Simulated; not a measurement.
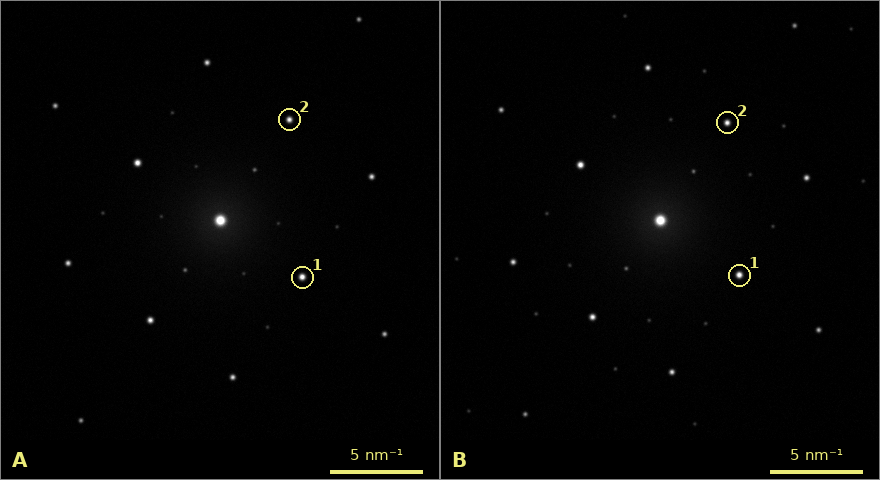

Kinematic electron diffraction patterns (200 kV, B = 0.5 Å², same scale) along [001] of the run's own cell, for the start and the end of one relaxation of VCuSe2 with DFT PBE, scalar-relativistic, plane waves, PAW. k mesh 12×12×12. The start is a generated model structure, and the relaxation ends in the nearest stationary point of its symmetry, not necessarily the ground state. Spot 1 is -1 1 0 and spot 2 is -2 -2 0 in both.

Start structure:

```yaml
crystal:
  lattice:
    - [1.88500, 1.08831, 6.20567]
    - [-1.88500, 1.08831, 6.20567]
    - [0.00000, -2.17661, 6.20567]
  atoms:
    - { symbol: Cu, position: [0.00000, 0.00000, 0.00000] }
    - { symbol: V, position: [0.50000, 0.50000, 0.50000] }
    - { symbol: Se, position: [0.24305, 0.24305, 0.24305] }
    - { symbol: Se, position: [0.75695, 0.75695, 0.75695] }
```

**Which pattern belongs to the start structure, and which to the relaxed one?**

B is the start: its cell gives d(1) = 1.885 Å, d(2) = 1.540 Å and an angle of 90.0°. A is the relaxed structure, with d(1) = 1.818 Å (-3.6 %), d(2) = 1.492 Å (-3.1 %) and 90.0°.

**Summarise the relaxation behind the change.**

The volume changed by -6.3 % to 17.89 Å³ an atom; with the mean shift removed, the atoms moved by up to 0.10 Å relative to the cell; the space group stayed R-3m (No. 166); the free energy fell by 34 meV an atom. Relaxed cell: a = 6.596 Å, b = 6.596 Å, c = 6.596 Å, α = 31.99°, β = 31.99°, γ = 31.99°.

Timing: the PBE cell relaxation behind this (4 atoms in its input) took 16 min of wall time on one thread of Intel Xeon at 2.5 GHz (Skylake/Cascade Lake), with a peak memory of 1 GiB. Launch command: `dft run input.yaml --threads 1 --pin off --max-ram 2560MiB --backend cpu --events-out ev --progress --plain --runs-dir out`. The host was shared, so the time is rough. The program was a development build.
